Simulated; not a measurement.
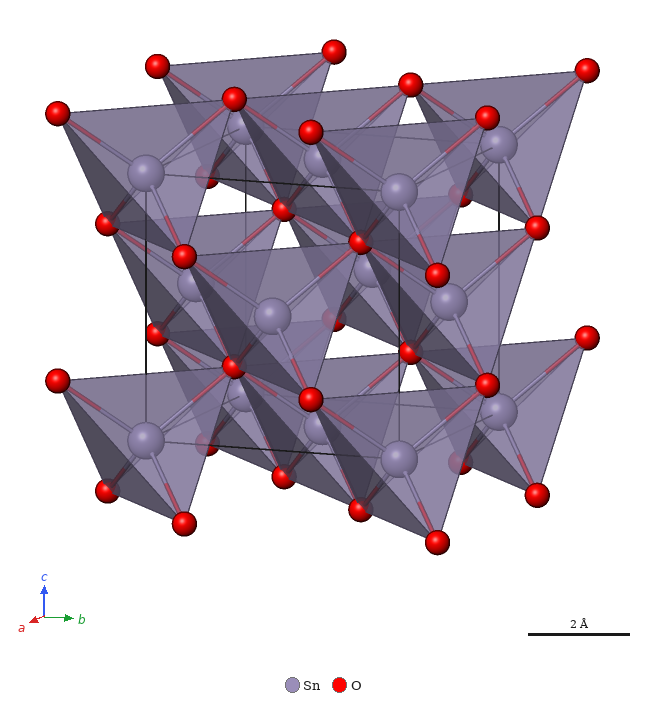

**Figure 1.** The input geometry (polyhedral view of the cell 4 times as large as that of the calculation, set on its symmetry axes, seen slightly off an axis; polyhedra are completed across the faces of the cell). An atom can appear more than once, as a periodic image.

# SnO: Wannier-function calculation

System: SnO (F-43m, 2 atoms in the cell).
Method: DFT, PBE, plane waves, PAW.

The structure was built on a prototype by a generator. The geometry comes from this level: r2SCAN.

### The input
```yaml
crystal:
  lattice:
    - [0.0, 2.7082147176, 2.7082147176]
    - [2.7082147176, 0.0, 2.7082147176]
    - [2.7082147176, 2.7082147176, 0.0]
  atoms:
    - { symbol: Sn, position: [0.0, 0.0, 0.0] }
    - { symbol: O, position: [0.25, 0.25, 0.25] }
kpoints:
  mp_grid: { grid: [6, 6, 6] }
  band_path:
    path:
      - [[0.0, 0.0, 0.0], [-0.5, -0.5, 2.295369654291e-33], [-0.375, -0.375, 0.25]]
      - [[-0.375, -7.037746508571e-17, 0.375], [0.0, 0.0, 0.0], [4.372343808266e-18, 4.372343808266e-18, 0.5], [-0.5, -0.25, 0.25], [-0.5, -0.5, 2.295369654291e-33]]
    npoints: 10
hamiltonian:
  xc: pbe
scf:
  occupations: { method: fermi_dirac, width: 0.02 }
  n_extra_bands: 6
output:
  forces: false
  stress: false
  eigenvalues: true
  wannier:
    kmesh: [6, 6, 6]
    projections: [{ species: O, l: s, shell: 2 }, { species: O, l: p, shell: 2 }]
    minimise: true
    write_hr: true
    conv_tol: 1.0e-08
    max_iter: 1000
    disentanglement: { window: [14.63, 0.63] }
```

Run as:
```bash
dft run input.yaml --threads 4 --pin off --max-ram 3686MiB --backend cpu --events-out ev --progress --plain --runs-dir out
```

### What the program printed
```
Error: invalid value for `output.wannier.disentanglement.window`: [14.63, 0.63] eV must be finite with min < max
```

### Outcome

```tsv
quantity	value
outcome	refused by the program
space group (tolerance 0.01 Å)	F-43m (216)
hardware	4 threads of Arm Neoverse V2, 24 GiB of memory available, shared host
```

### Diagnosis

Some settings of this run were drawn to be unusual or wrong. The program refused the input: “invalid value for `output.wannier.disentanglement.window`: [14.63, 0.63] eV must be finite with min < max”
